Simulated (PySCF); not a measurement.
**Frequency calculation, with input and output: SiNH3F2**

System: SiNH3F2.
Method: RKS PBE0-D4/def2-TZVP, density fitting (PySCF 2.14.0).

The geometry comes from this level: PBE0-D4/def2-TZVP.

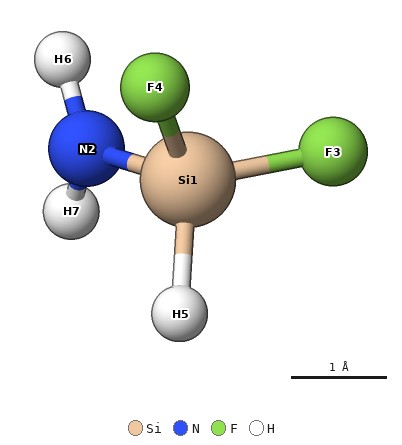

Fig. 1: The structure (ball-and-stick view, seen at a tilt; atoms are numbered from 1 in the order of the input). Bond lengths as drawn: F–Si 1.59 Å, H–N 1.01 Å, H–Si 1.47 Å and N–Si 1.68 Å.

## The input
```python
import json, numpy as np
from pyscf import gto, scf, dft, mp, cc
EV, BOHR = 27.211386245988, 0.529177210903
mol = gto.M(atom="""
Si -0.363921 -1.040601 -0.499018
N 0.967871 -0.108420 -0.061468
F -0.007331 -2.415130 -1.215762
F -1.122050 -1.465921 0.827843
H -1.248761 -0.297266 -1.407383
H 1.562380 -0.344229 0.715695
H 1.424128 0.498858 -0.720817
""", basis="def2-tzvp", charge=0, spin=0, max_memory=8670, verbose=0)
def mean_field(mol, dm=None):
    mf = dft.RKS(mol, xc="pbe0").density_fit()
    mf.conv_tol = 1e-9; mf.grids.level = 4
    mf.kernel(dm0=dm)
    if not mf.converged: mf = mf.newton().run(mf.mo_coeff, mf.mo_occ)
    assert mf.converged
    return mf
def d4(mol):
    from pyscf.dispersion.dftd4 import DFTD4Dispersion
    real = gto.M(atom=[(mol.atom_pure_symbol(i), mol.atom_coord(i)) for i in range(7)], unit='B', charge=mol.charge, spin=None, basis='def2-svp', verbose=0)
    r = DFTD4Dispersion(real, xc="pbe0", atm=True).get_dispersion(grad=True); return r["energy"], r["gradient"]
def energy_and_gradient(mol, dm=None):
    mf = mean_field(mol, dm); e, g = d4(mol)
    return mf, (mf.e_tot + e) * EV, (mf.nuc_grad_method().kernel()[:7] + g) * EV / BOHR
out = {}
from pyscf.hessian import thermo
mf = mean_field(mol); n = mol.natm; h = mf.Hessian().kernel(); x0 = mol.atom_coords()
for i in range(n):
    for a in range(3):
        g = []
        for s in (1, -1):
            x = x0.copy(); x[i, a] += s * 0.005; g.append(d4(mol.set_geom_(x, unit='B', inplace=False))[1])
        h[i, :, a, :] += (g[0] - g[1]) / 0.01
for i in range(n): h[i, i] -= h[i].sum(0)  # translational sum rule: the analytic Hessian lacks the grid's response
w = thermo.harmonic_analysis(mol, h, imaginary_freq=False)['freq_wavenumber']; r = w[w > 0] * 1.239842e-4; T = [298.15, 498.15, 698.15, 898.15]
print("Vibrations: " + " ".join(f"{a:.2f}" for a in w) + f" cm⁻¹, zero-point energy {r.sum() / 2:.6f} eV")
A = [r.sum() / 2 + 8.617333e-5 * t * np.log(1 - np.exp(-r / 8.617333e-5 / t)).sum() for t in T]
out.update(energy=(mf.e_tot + d4(mol)[0]) * EV, converged=True, hessian=(h.transpose(0, 2, 1, 3).reshape(3 * n, -1) * EV / BOHR**2).round(5).tolist(), temperatures=T, free_energy=A)
out['s2'] = mf.spin_square()[0]; out['nelec'] = mol.nelec
print(f"Total energy {out['energy']:.6f} eV, <S^2> {out['s2']:.4f}")
json.dump(out, open("out.json", "w"), default=float)
```

Hardware: 4 threads of Arm Neoverse V2, 23 GiB of memory available, shared host.

Launch command:
```bash
OMP_NUM_THREADS=4 python run.py
```

## Output
```
Vibrations: 117.95 273.88 334.85 345.44 376.65 733.63 825.11 845.92 892.47 956.60 985.32 1577.78 2309.07 3620.85 3716.53 cm⁻¹, zero-point energy 1.110405 eV
Total energy -14848.165013 eV, <S^2> 0.0000
```

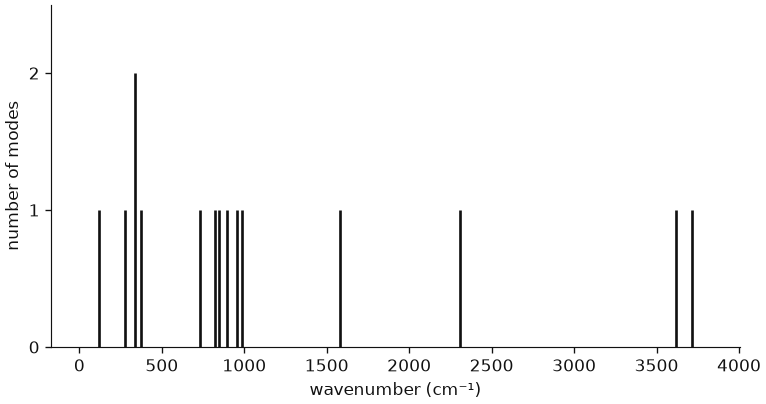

Fig. 2: Harmonic vibrational wavenumbers from the force constants; neighbouring modes closer than 16 cm⁻¹ are counted in one stick. 15 modes from 118 to 3717 cm⁻¹, none imaginary.

## Results in brief

| quantity | value |
| --- | --- |
| outcome | converged |
| total energy | −14848.1650 eV |
| wall time | 2.2 min (CPU time 8.2 min) |
| peak memory | 2 GiB |
